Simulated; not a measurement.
# Run report: Ir, single-point calculation

System: Ir (Pm-3m, 1 atom in the cell).
Method: DFT, PBE, all-electron datasets made for the crystal.

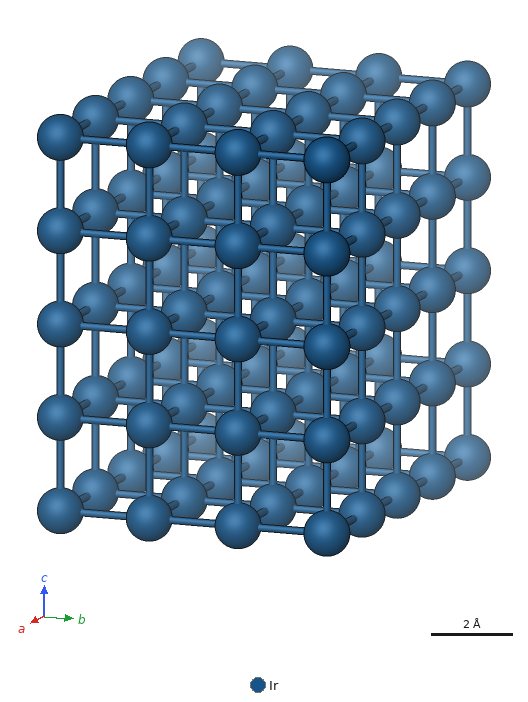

Figure 1. The structure (ball-and-stick view of the cell of the calculation, repeated 4 × 3 × 4, seen slightly off an axis). Near neighbours in the crystal (not all of them lie inside the picture): Ir has 6 Ir at 2.39 Å.

**Input file**
```yaml
crystal:
  lattice:
    - [2.386621775, 0.0, 0.0]
    - [0.0, 2.386621775, 0.0]
    - [0.0, 0.0, 2.386621775]
  atoms:
    - { symbol: Ir, position: [0.0, 0.0, 0.0] }
kpoints:
  mp_grid: { grid: [17, 17, 17] }
scf:
  occupations: { method: fermi_dirac, width: 0.08 }
  conv_thr: 400
  max_iter: 60
hamiltonian:
  xc: pbe
  pseudopotentials: { kind: all_electron, datasets: crystal }
output:
  forces: true
  stress: true
  eigenvalues: true
```

Machine: 1 thread of Arm Neoverse V1, 24 GiB of memory available, shared host.

Run as:
```bash
dft run input.yaml --threads 1 --pin off --max-ram 2048MiB --backend cpu --events-out ev --progress --plain --runs-dir out
```

**The program's output**
```
Error: YAML parse error: error: line 12 column 3: unknown field `conv_thr`, expected one of max_iter, algorithm, n_extra_bands, self_checks, convergence, lower_state_search, omitted_lower_state_checks, lower_solution_reach, mixing, occupations, eigensolver, initial_density, exx
  --> <input>:12:3
   |
10 | scf:
11 |   occupations: { method: fermi_dirac, width: 0.08 }
12 |   conv_thr: 400
   |   ^ unknown field `conv_thr`, expected one of max_iter, algorithm, n_extra_bands, self_checks, convergence, lower_state_search, omitted_lower_state_checks, lower_solution_reach, mixing, occupations, eigensolver, initial_density, exx
13 |   max_iter: 60
14 | hamiltonian:
   |
```

**What the run reported**

```json
{"quantity": "outcome", "value": "refused by the program"}
{"quantity": "space group (tolerance 0.01 Å)", "value": "Pm-3m (221)"}
```

**What went wrong**

This input holds a deliberate fault: a keyword of another program (`scf.conv_thr`). The program refused the input: “YAML parse error: error: line 12 column 3: unknown field `conv_thr`, expected one of max_iter, algorithm, n_extra_bands, self_checks, convergence, lower_state_search, omitted_lower_state_checks, lower_solution_reach, mixing, occupations, eigensolver, initial_density, exx --> <input>:12:3 | 10 | scf: 11 | occupations: …”

The run behind this lasted 0.02 s of wall time on one thread of Arm Neoverse V1. The machine was shared, and the program was a development build.
